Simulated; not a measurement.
**Molecular dynamics, with input and output: CH₃AlN (charge +1) (part 1 of 5)**

The run: molecular dynamics of CH₃AlN, charge +1, SMILES [CH+]1[NH][AlH]1. Method and program: RKS r2SCAN-D4/6-31G*.

It belongs to a series of runs on one base structure; here: dynamics from the start. Figures and captions count atoms from 1; the log counts them from 0 in places.

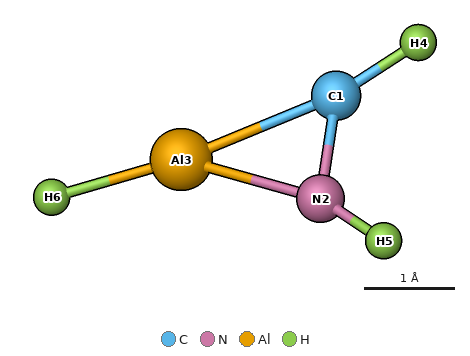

*The starting structure (ball-and-stick view, seen at a tilt; atoms are numbered from 1 in the order of the input). Sticks mark near contacts.*

Bond lengths as drawn: Al–C 1.90 Å, Al–H 1.55 Å, Al–N 1.86 Å, C–H 1.09 Å, C–N 1.31 Å and H–N 1.03 Å.

Input file:
```yaml
crystal:
  periodic: [false, false, false]
  atoms:
    - { symbol: C, position_ang: [-0.635579, -0.611878, -0.23399] }
    - { symbol: "N", position_ang: [0.392036, 0.058056, -0.691054] }
    - { symbol: Al, position_ang: [0.11838, 0.515253, 1.094428] }
    - { symbol: H, position_ang: [-1.225548, -1.32046, -0.820831] }
    - { symbol: H, position_ang: [0.756897, -0.008328, -1.650255] }
    - { symbol: H, position_ang: [0.593815, 1.367367, 2.301702] }
total_charge: 1
basis:
  gaussian: { orbitals: "6-31G*" }
hamiltonian:
  xc: r2scan
  dispersion: d4
md:
  timestep: 0.5
  n_steps: 250
  ensemble: nvt_langevin
  temperature: 500.0
  initial_velocities: maxwell_boltzmann
  seed: 431976
  friction: 0.001
  masses: [{ species: H, mass: 2.014 }]
scf:
  lower_state_search: "off"
```

Machine: 1 thread of Arm Neoverse N1, 24 GiB of memory available, shared host.

Launched with:
```bash
dft run input.yaml --threads 1 --pin off --max-ram 2048MiB --backend cpu --events-out ev --progress --plain --runs-dir out
```

Log:
```
Engine: dft, aarch64-unknown-linux-gnu
Functional definition: r2SCAN
  parameter k0 = 0.174
  parameter k1 = 0.065
  parameter a1 = 4.9479
  exchange = r2scan_x(k0 = k0, k1 = k1, a1 = a1)
  correlation = r2scan_c
these checks for a lower state are left out or cut short: stability, starts, cluster_reference, orbital_swaps, neighbouring_geometries, increment
679 factors; their error is unknown
mean field evaluation 1: about -9148.8564 eV, gradient 7.5e1 eV
mean field evaluation 2: about -9105.2719 eV, gradient 1.4e2 eV
mean field evaluation 4: about -9161.3478 eV, gradient 1.0e1 eV
mean field evaluation 8: about -9161.5801 eV, gradient 2.5e-1 eV
mean field evaluation 16: about -9161.5802 eV, gradient 1.8e-5 eV
mean field -9161.58017138 eV, -336.6818613562 hartree, gradient 4.5e-6 eV, S^2 0.000000; 0 other end points of the search recorded, 0 dependent functions left out
the calculation of the forces begins
reference -9161.58018242 eV, -336.6818617619 hartree; 14, 14 occupied and 41, 41 virtual orbitals, 679 factors
md step     0: t =     0.00 fs  T =   416.7 K  F+E_penalty+E_count = -9161.59533560 eV  E_kin = 0.323150 eV  (15 SCF iters)
these checks for a lower state are left out or cut short: stability, starts, cluster_reference, orbital_swaps, neighbouring_geometries, increment
679 factors; their error is unknown
mean field -9161.57593859 eV, -336.6817058038 hartree, gradient 1.4e-6 eV, S^2 0.000000; 0 other end points of the search recorded, 0 dependent functions left out
the calculation of the forces begins
reference -9161.57594962 eV, -336.6817062092 hartree; 14, 14 occupied and 41, 41 virtual orbitals, 679 factors
md step     1: t =     0.50 fs  T =   413.8 K  F+E_penalty+E_count = -9161.59110324 eV  E_kin = 0.320950 eV  (21 SCF iters)
[... from here on the SCF iterations and repeated set-up lines of each step are left out, up to the last step ...]
md step     2: t =     1.00 fs  T =   397.6 K  F+E_penalty+E_count = -9161.57927691 eV  E_kin = 0.308367 eV  (21 SCF iters)
md step     3: t =     1.50 fs  T =   380.6 K  F+E_penalty+E_count = -9161.56177287 eV  E_kin = 0.295193 eV  (21 SCF iters)
md step     4: t =     2.00 fs  T =   358.6 K  F+E_penalty+E_count = -9161.54090171 eV  E_kin = 0.278150 eV  (21 SCF iters)
md step     5: t =     2.50 fs  T =   332.7 K  F+E_penalty+E_count = -9161.51920624 eV  E_kin = 0.258057 eV  (21 SCF iters)
md step     6: t =     3.00 fs  T =   317.1 K  F+E_penalty+E_count = -9161.49881404 eV  E_kin = 0.245896 eV  (21 SCF iters)
md step     7: t =     3.50 fs  T =   299.9 K  F+E_penalty+E_count = -9161.48073293 eV  E_kin = 0.232557 eV  (21 SCF iters)
md step     8: t =     4.00 fs  T =   281.9 K  F+E_penalty+E_count = -9161.46621910 eV  E_kin = 0.218665 eV  (21 SCF iters)
md step     9: t =     4.50 fs  T =   272.0 K  F+E_penalty+E_count = -9161.45631835 eV  E_kin = 0.210958 eV  (21 SCF iters)
md step    10: t =     5.00 fs  T =   266.0 K  F+E_penalty+E_count = -9161.45089095 eV  E_kin = 0.206279 eV  (20 SCF iters)
md step    11: t =     5.50 fs  T =   265.7 K  F+E_penalty+E_count = -9161.44925437 eV  E_kin = 0.206098 eV  (21 SCF iters)
md step    12: t =     6.00 fs  T =   256.2 K  F+E_penalty+E_count = -9161.45027727 eV  E_kin = 0.198683 eV  (21 SCF iters)
md step    13: t =     6.50 fs  T =   266.0 K  F+E_penalty+E_count = -9161.45225681 eV  E_kin = 0.206312 eV  (21 SCF iters)
md step    14: t =     7.00 fs  T =   264.3 K  F+E_penalty+E_count = -9161.45292775 eV  E_kin = 0.204965 eV  (21 SCF iters)
md step    15: t =     7.50 fs  T =   262.9 K  F+E_penalty+E_count = -9161.44996442 eV  E_kin = 0.203904 eV  (21 SCF iters)
md step    16: t =     8.00 fs  T =   246.8 K  F+E_penalty+E_count = -9161.44177588 eV  E_kin = 0.191441 eV  (21 SCF iters)
md step    17: t =     8.50 fs  T =   228.0 K  F+E_penalty+E_count = -9161.42879838 eV  E_kin = 0.176827 eV  (21 SCF iters)
md step    18: t =     9.00 fs  T =   210.4 K  F+E_penalty+E_count = -9161.41240904 eV  E_kin = 0.163160 eV  (21 SCF iters)
md step    19: t =     9.50 fs  T =   191.5 K  F+E_penalty+E_count = -9161.39480377 eV  E_kin = 0.148541 eV  (21 SCF iters)
md step    20: t =    10.00 fs  T =   172.8 K  F+E_penalty+E_count = -9161.37909597 eV  E_kin = 0.134034 eV  (21 SCF iters)
md step    21: t =    10.50 fs  T =   161.2 K  F+E_penalty+E_count = -9161.36839525 eV  E_kin = 0.125054 eV  (21 SCF iters)
md step    22: t =    11.00 fs  T =   160.2 K  F+E_penalty+E_count = -9161.36554846 eV  E_kin = 0.124230 eV  (21 SCF iters)
md step    23: t =    11.50 fs  T =   171.1 K  F+E_penalty+E_count = -9161.37139839 eV  E_kin = 0.132718 eV  (21 SCF iters)
md step    24: t =    12.00 fs  T =   189.6 K  F+E_penalty+E_count = -9161.38401461 eV  E_kin = 0.147021 eV  (21 SCF iters)
md step    25: t =    12.50 fs  T =   207.8 K  F+E_penalty+E_count = -9161.39974537 eV  E_kin = 0.161123 eV  (21 SCF iters)
md step    26: t =    13.00 fs  T =   228.5 K  F+E_penalty+E_count = -9161.41507914 eV  E_kin = 0.177242 eV  (21 SCF iters)
md step    27: t =    13.50 fs  T =   248.2 K  F+E_penalty+E_count = -9161.42680485 eV  E_kin = 0.192527 eV  (21 SCF iters)
md step    28: t =    14.00 fs  T =   264.1 K  F+E_penalty+E_count = -9161.43251273 eV  E_kin = 0.204798 eV  (21 SCF iters)
md step    29: t =    14.50 fs  T =   269.0 K  F+E_penalty+E_count = -9161.43154906 eV  E_kin = 0.208627 eV  (21 SCF iters)
md step    30: t =    15.00 fs  T =   251.9 K  F+E_penalty+E_count = -9161.42479591 eV  E_kin = 0.195335 eV  (21 SCF iters)
md step    31: t =    15.50 fs  T =   244.3 K  F+E_penalty+E_count = -9161.41401190 eV  E_kin = 0.189476 eV  (21 SCF iters)
md step    32: t =    16.00 fs  T =   231.1 K  F+E_penalty+E_count = -9161.40137242 eV  E_kin = 0.179198 eV  (21 SCF iters)
md step    33: t =    16.50 fs  T =   210.0 K  F+E_penalty+E_count = -9161.38947652 eV  E_kin = 0.162887 eV  (21 SCF iters)
md step    34: t =    17.00 fs  T =   194.8 K  F+E_penalty+E_count = -9161.38036704 eV  E_kin = 0.151043 eV  (20 SCF iters)
md step    35: t =    17.50 fs  T =   187.6 K  F+E_penalty+E_count = -9161.37570476 eV  E_kin = 0.145533 eV  (19 SCF iters)
md step    36: t =    18.00 fs  T =   184.0 K  F+E_penalty+E_count = -9161.37650007 eV  E_kin = 0.142726 eV  (20 SCF iters)
md step    37: t =    18.50 fs  T =   191.8 K  F+E_penalty+E_count = -9161.38311054 eV  E_kin = 0.148743 eV  (20 SCF iters)
md step    38: t =    19.00 fs  T =   218.8 K  F+E_penalty+E_count = -9161.39494464 eV  E_kin = 0.169664 eV  (20 SCF iters)
md step    39: t =    19.50 fs  T =   244.2 K  F+E_penalty+E_count = -9161.41013677 eV  E_kin = 0.189370 eV  (21 SCF iters)
md step    40: t =    20.00 fs  T =   261.5 K  F+E_penalty+E_count = -9161.42569474 eV  E_kin = 0.202774 eV  (21 SCF iters)
md step    41: t =    20.50 fs  T =   271.9 K  F+E_penalty+E_count = -9161.43865835 eV  E_kin = 0.210836 eV  (21 SCF iters)
md step    42: t =    21.00 fs  T =   280.7 K  F+E_penalty+E_count = -9161.44673593 eV  E_kin = 0.217678 eV  (21 SCF iters)
md step    43: t =    21.50 fs  T =   287.0 K  F+E_penalty+E_count = -9161.44851622 eV  E_kin = 0.222595 eV  (21 SCF iters)
md step    44: t =    22.00 fs  T =   270.3 K  F+E_penalty+E_count = -9161.44317858 eV  E_kin = 0.209616 eV  (21 SCF iters)
md step    45: t =    22.50 fs  T =   253.8 K  F+E_penalty+E_count = -9161.43108128 eV  E_kin = 0.196819 eV  (21 SCF iters)
md step    46: t =    23.00 fs  T =   230.6 K  F+E_penalty+E_count = -9161.41332527 eV  E_kin = 0.178850 eV  (21 SCF iters)
md step    47: t =    23.50 fs  T =   206.5 K  F+E_penalty+E_count = -9161.39278983 eV  E_kin = 0.160147 eV  (21 SCF iters)
md step    48: t =    24.00 fs  T =   180.9 K  F+E_penalty+E_count = -9161.37322317 eV  E_kin = 0.140309 eV  (21 SCF iters)
md step    49: t =    24.50 fs  T =   167.0 K  F+E_penalty+E_count = -9161.35775510 eV  E_kin = 0.129556 eV  (21 SCF iters)
md step    50: t =    25.00 fs  T =   159.7 K  F+E_penalty+E_count = -9161.34892599 eV  E_kin = 0.123827 eV  (21 SCF iters)
md step    51: t =    25.50 fs  T =   160.4 K  F+E_penalty+E_count = -9161.34775610 eV  E_kin = 0.124420 eV  (21 SCF iters)
md step    52: t =    26.00 fs  T =   174.0 K  F+E_penalty+E_count = -9161.35322012 eV  E_kin = 0.134982 eV  (21 SCF iters)
md step    53: t =    26.50 fs  T =   183.2 K  F+E_penalty+E_count = -9161.36247031 eV  E_kin = 0.142104 eV  (21 SCF iters)
md step    54: t =    27.00 fs  T =   192.2 K  F+E_penalty+E_count = -9161.37222285 eV  E_kin = 0.149100 eV  (21 SCF iters)
md step    55: t =    27.50 fs  T =   212.8 K  F+E_penalty+E_count = -9161.37981993 eV  E_kin = 0.165058 eV  (21 SCF iters)
md step    56: t =    28.00 fs  T =   216.9 K  F+E_penalty+E_count = -9161.38309730 eV  E_kin = 0.168253 eV  (21 SCF iters)
md step    57: t =    28.50 fs  T =   212.3 K  F+E_penalty+E_count = -9161.38110359 eV  E_kin = 0.164669 eV  (20 SCF iters)
md step    58: t =    29.00 fs  T =   208.3 K  F+E_penalty+E_count = -9161.37409939 eV  E_kin = 0.161522 eV  (21 SCF iters)
md step    59: t =    29.50 fs  T =   190.6 K  F+E_penalty+E_count = -9161.36315493 eV  E_kin = 0.147783 eV  (21 SCF iters)
md step    60: t =    30.00 fs  T =   178.7 K  F+E_penalty+E_count = -9161.34995509 eV  E_kin = 0.138608 eV  (21 SCF iters)
md step    61: t =    30.50 fs  T =   167.3 K  F+E_penalty+E_count = -9161.33699927 eV  E_kin = 0.129774 eV  (21 SCF iters)
md step    62: t =    31.00 fs  T =   153.3 K  F+E_penalty+E_count = -9161.32711519 eV  E_kin = 0.118882 eV  (21 SCF iters)
md step    63: t =    31.50 fs  T =   148.0 K  F+E_penalty+E_count = -9161.32182561 eV  E_kin = 0.114753 eV  (21 SCF iters)
md step    64: t =    32.00 fs  T =   143.3 K  F+E_penalty+E_count = -9161.32139360 eV  E_kin = 0.111117 eV  (21 SCF iters)
md step    65: t =    32.50 fs  T =   156.5 K  F+E_penalty+E_count = -9161.32608343 eV  E_kin = 0.121399 eV  (21 SCF iters)
md step    66: t =    33.00 fs  T =   175.4 K  F+E_penalty+E_count = -9161.33574274 eV  E_kin = 0.136026 eV  (21 SCF iters)
md step    67: t =    33.50 fs  T =   189.4 K  F+E_penalty+E_count = -9161.34884095 eV  E_kin = 0.146912 eV  (21 SCF iters)
md step    68: t =    34.00 fs  T =   211.9 K  F+E_penalty+E_count = -9161.36391794 eV  E_kin = 0.164334 eV  (21 SCF iters)
md step    69: t =    34.50 fs  T =   229.4 K  F+E_penalty+E_count = -9161.37918301 eV  E_kin = 0.177926 eV  (21 SCF iters)
md step    70: t =    35.00 fs  T =   238.2 K  F+E_penalty+E_count = -9161.39230351 eV  E_kin = 0.184700 eV  (21 SCF iters)
md step    71: t =    35.50 fs  T =   250.8 K  F+E_penalty+E_count = -9161.40159617 eV  E_kin = 0.194485 eV  (21 SCF iters)
md step    72: t =    36.00 fs  T =   254.1 K  F+E_penalty+E_count = -9161.40552702 eV  E_kin = 0.197073 eV  (21 SCF iters)
md step    73: t =    36.50 fs  T =   240.7 K  F+E_penalty+E_count = -9161.40326911 eV  E_kin = 0.186657 eV  (21 SCF iters)
md step    74: t =    37.00 fs  T =   224.7 K  F+E_penalty+E_count = -9161.39559909 eV  E_kin = 0.174263 eV  (21 SCF iters)
md step    75: t =    37.50 fs  T =   217.8 K  F+E_penalty+E_count = -9161.38409665 eV  E_kin = 0.168888 eV  (21 SCF iters)
md step    76: t =    38.00 fs  T =   204.6 K  F+E_penalty+E_count = -9161.37113495 eV  E_kin = 0.158653 eV  (21 SCF iters)
md step    77: t =    38.50 fs  T =   183.0 K  F+E_penalty+E_count = -9161.36045566 eV  E_kin = 0.141891 eV  (21 SCF iters)
md step    78: t =    39.00 fs  T =   188.5 K  F+E_penalty+E_count = -9161.35508978 eV  E_kin = 0.146228 eV  (21 SCF iters)
md step    79: t =    39.50 fs  T =   189.1 K  F+E_penalty+E_count = -9161.35640741 eV  E_kin = 0.146670 eV  (21 SCF iters)
md step    80: t =    40.00 fs  T =   193.8 K  F+E_penalty+E_count = -9161.36440699 eV  E_kin = 0.150327 eV  (21 SCF iters)
md step    81: t =    40.50 fs  T =   223.2 K  F+E_penalty+E_count = -9161.37784513 eV  E_kin = 0.173133 eV  (21 SCF iters)
md step    82: t =    41.00 fs  T =   237.7 K  F+E_penalty+E_count = -9161.39444330 eV  E_kin = 0.184363 eV  (21 SCF iters)
md step    83: t =    41.50 fs  T =   260.0 K  F+E_penalty+E_count = -9161.41142835 eV  E_kin = 0.201613 eV  (21 SCF iters)
md step    84: t =    42.00 fs  T =   271.5 K  F+E_penalty+E_count = -9161.42614515 eV  E_kin = 0.210573 eV  (21 SCF iters)
md step    85: t =    42.50 fs  T =   288.3 K  F+E_penalty+E_count = -9161.43684828 eV  E_kin = 0.223632 eV  (21 SCF iters)
md step    86: t =    43.00 fs  T =   289.0 K  F+E_penalty+E_count = -9161.44249522 eV  E_kin = 0.224101 eV  (21 SCF iters)
md step    87: t =    43.50 fs  T =   288.8 K  F+E_penalty+E_count = -9161.44311449 eV  E_kin = 0.223997 eV  (21 SCF iters)
md step    88: t =    44.00 fs  T =   286.7 K  F+E_penalty+E_count = -9161.43956775 eV  E_kin = 0.222386 eV  (21 SCF iters)
md step    89: t =    44.50 fs  T =   281.2 K  F+E_penalty+E_count = -9161.43338076 eV  E_kin = 0.218084 eV  (21 SCF iters)
md step    90: t =    45.00 fs  T =   272.3 K  F+E_penalty+E_count = -9161.42596703 eV  E_kin = 0.211159 eV  (21 SCF iters)
md step    91: t =    45.50 fs  T =   266.7 K  F+E_penalty+E_count = -9161.41875485 eV  E_kin = 0.206872 eV  (21 SCF iters)
md step    92: t =    46.00 fs  T =   257.2 K  F+E_penalty+E_count = -9161.41311934 eV  E_kin = 0.199461 eV  (21 SCF iters)
md step    93: t =    46.50 fs  T =   264.8 K  F+E_penalty+E_count = -9161.41045406 eV  E_kin = 0.205389 eV  (21 SCF iters)
md step    94: t =    47.00 fs  T =   251.2 K  F+E_penalty+E_count = -9161.41183255 eV  E_kin = 0.194822 eV  (21 SCF iters)
md step    95: t =    47.50 fs  T =   259.0 K  F+E_penalty+E_count = -9161.41736541 eV  E_kin = 0.200839 eV  (21 SCF iters)
md step    96: t =    48.00 fs  T =   279.0 K  F+E_penalty+E_count = -9161.42641113 eV  E_kin = 0.216390 eV  (21 SCF iters)
md step    97: t =    48.50 fs  T =   292.0 K  F+E_penalty+E_count = -9161.43788358 eV  E_kin = 0.226492 eV  (21 SCF iters)
md step    98: t =    49.00 fs  T =   315.0 K  F+E_penalty+E_count = -9161.45042692 eV  E_kin = 0.244325 eV  (21 SCF iters)
md step    99: t =    49.50 fs  T =   328.8 K  F+E_penalty+E_count = -9161.46201235 eV  E_kin = 0.255037 eV  (21 SCF iters)
md step   100: t =    50.00 fs  T =   340.8 K  F+E_penalty+E_count = -9161.47023529 eV  E_kin = 0.264300 eV  (20 SCF iters)
md step   101: t =    50.50 fs  T =   341.5 K  F+E_penalty+E_count = -9161.47339049 eV  E_kin = 0.264823 eV  (20 SCF iters)
md step   102: t =    51.00 fs  T =   346.5 K  F+E_penalty+E_count = -9161.47067680 eV  E_kin = 0.268741 eV  (21 SCF iters)
md step   103: t =    51.50 fs  T =   341.0 K  F+E_penalty+E_count = -9161.46178571 eV  E_kin = 0.264435 eV  (21 SCF iters)
md step   104: t =    52.00 fs  T =   325.3 K  F+E_penalty+E_count = -9161.44830101 eV  E_kin = 0.252256 eV  (21 SCF iters)
md step   105: t =    52.50 fs  T =   307.3 K  F+E_penalty+E_count = -9161.43406801 eV  E_kin = 0.238353 eV  (21 SCF iters)
md step   106: t =    53.00 fs  T =   291.6 K  F+E_penalty+E_count = -9161.42335622 eV  E_kin = 0.226185 eV  (21 SCF iters)
md step   107: t =    53.50 fs  T =   293.4 K  F+E_penalty+E_count = -9161.41925111 eV  E_kin = 0.227514 eV  (21 SCF iters)
md step   108: t =    54.00 fs  T =   308.4 K  F+E_penalty+E_count = -9161.42369311 eV  E_kin = 0.239154 eV  (20 SCF iters)
md step   109: t =    54.50 fs  T =   328.0 K  F+E_penalty+E_count = -9161.43695868 eV  E_kin = 0.254353 eV  (21 SCF iters)
md step   110: t =    55.00 fs  T =   340.8 K  F+E_penalty+E_count = -9161.45606377 eV  E_kin = 0.264306 eV  (21 SCF iters)
md step   111: t =    55.50 fs  T =   375.5 K  F+E_penalty+E_count = -9161.47727872 eV  E_kin = 0.291218 eV  (21 SCF iters)
md step   112: t =    56.00 fs  T =   390.6 K  F+E_penalty+E_count = -9161.49704493 eV  E_kin = 0.302920 eV  (21 SCF iters)
md step   113: t =    56.50 fs  T =   411.7 K  F+E_penalty+E_count = -9161.51233928 eV  E_kin = 0.319328 eV  (21 SCF iters)
md step   114: t =    57.00 fs  T =   415.6 K  F+E_penalty+E_count = -9161.52118040 eV  E_kin = 0.322289 eV  (21 SCF iters)
md step   115: t =    57.50 fs  T =   411.2 K  F+E_penalty+E_count = -9161.52297705 eV  E_kin = 0.318876 eV  (21 SCF iters)
md step   116: t =    58.00 fs  T =   404.8 K  F+E_penalty+E_count = -9161.51906913 eV  E_kin = 0.313985 eV  (21 SCF iters)
md step   117: t =    58.50 fs  T =   394.3 K  F+E_penalty+E_count = -9161.51147640 eV  E_kin = 0.305773 eV  (21 SCF iters)
md step   118: t =    59.00 fs  T =   388.7 K  F+E_penalty+E_count = -9161.50205352 eV  E_kin = 0.301439 eV  (21 SCF iters)
md step   119: t =    59.50 fs  T =   383.6 K  F+E_penalty+E_count = -9161.49293570 eV  E_kin = 0.297473 eV  (21 SCF iters)
md step   120: t =    60.00 fs  T =   375.6 K  F+E_penalty+E_count = -9161.48619346 eV  E_kin = 0.291286 eV  (20 SCF iters)
md step   121: t =    60.50 fs  T =   363.8 K  F+E_penalty+E_count = -9161.48217805 eV  E_kin = 0.282123 eV  (20 SCF iters)
md step   122: t =    61.00 fs  T =   356.1 K  F+E_penalty+E_count = -9161.48140556 eV  E_kin = 0.276208 eV  (21 SCF iters)
md step   123: t =    61.50 fs  T =   363.8 K  F+E_penalty+E_count = -9161.48473881 eV  E_kin = 0.282111 eV  (21 SCF iters)
md step   124: t =    62.00 fs  T =   379.2 K  F+E_penalty+E_count = -9161.49185638 eV  E_kin = 0.294106 eV  (21 SCF iters)
md step   125: t =    62.50 fs  T =   388.0 K  F+E_penalty+E_count = -9161.50187088 eV  E_kin = 0.300892 eV  (21 SCF iters)
md step   126: t =    63.00 fs  T =   399.7 K  F+E_penalty+E_count = -9161.51324692 eV  E_kin = 0.310026 eV  (21 SCF iters)
md step   127: t =    63.50 fs  T =   414.1 K  F+E_penalty+E_count = -9161.52398271 eV  E_kin = 0.321197 eV  (21 SCF iters)
md step   128: t =    64.00 fs  T =   425.9 K  F+E_penalty+E_count = -9161.53210236 eV  E_kin = 0.330341 eV  (21 SCF iters)
md step   129: t =    64.50 fs  T =   422.2 K  F+E_penalty+E_count = -9161.53596145 eV  E_kin = 0.327477 eV  (21 SCF iters)
md step   130: t =    65.00 fs  T =   414.4 K  F+E_penalty+E_count = -9161.53468520 eV  E_kin = 0.321412 eV  (21 SCF iters)
md step   131: t =    65.50 fs  T =   410.6 K  F+E_penalty+E_count = -9161.52774440 eV  E_kin = 0.318440 eV  (21 SCF iters)
md step   132: t =    66.00 fs  T =   394.6 K  F+E_penalty+E_count = -9161.51528957 eV  E_kin = 0.306055 eV  (21 SCF iters)
md step   133: t =    66.50 fs  T =   377.4 K  F+E_penalty+E_count = -9161.49862076 eV  E_kin = 0.292699 eV  (21 SCF iters)
md step   134: t =    67.00 fs  T =   351.6 K  F+E_penalty+E_count = -9161.48005279 eV  E_kin = 0.272722 eV  (21 SCF iters)
md step   135: t =    67.50 fs  T =   326.9 K  F+E_penalty+E_count = -9161.46244085 eV  E_kin = 0.253550 eV  (21 SCF iters)
md step   136: t =    68.00 fs  T =   310.0 K  F+E_penalty+E_count = -9161.44804997 eV  E_kin = 0.240437 eV  (21 SCF iters)
md step   137: t =    68.50 fs  T =   297.0 K  F+E_penalty+E_count = -9161.43825844 eV  E_kin = 0.230373 eV  (21 SCF iters)
md step   138: t =    69.00 fs  T =   280.3 K  F+E_penalty+E_count = -9161.43320707 eV  E_kin = 0.217396 eV  (21 SCF iters)
md step   139: t =    69.50 fs  T =   281.3 K  F+E_penalty+E_count = -9161.43209275 eV  E_kin = 0.218202 eV  (21 SCF iters)
md step   140: t =    70.00 fs  T =   276.8 K  F+E_penalty+E_count = -9161.43314485 eV  E_kin = 0.214696 eV  (21 SCF iters)
```

Timing: the r2SCAN-D4/6-31G* dynamics run behind this (6 atoms in its input) took 9.8 min of wall time on one thread of Arm Neoverse N1. The machine was shared with other jobs. The program was a development build.
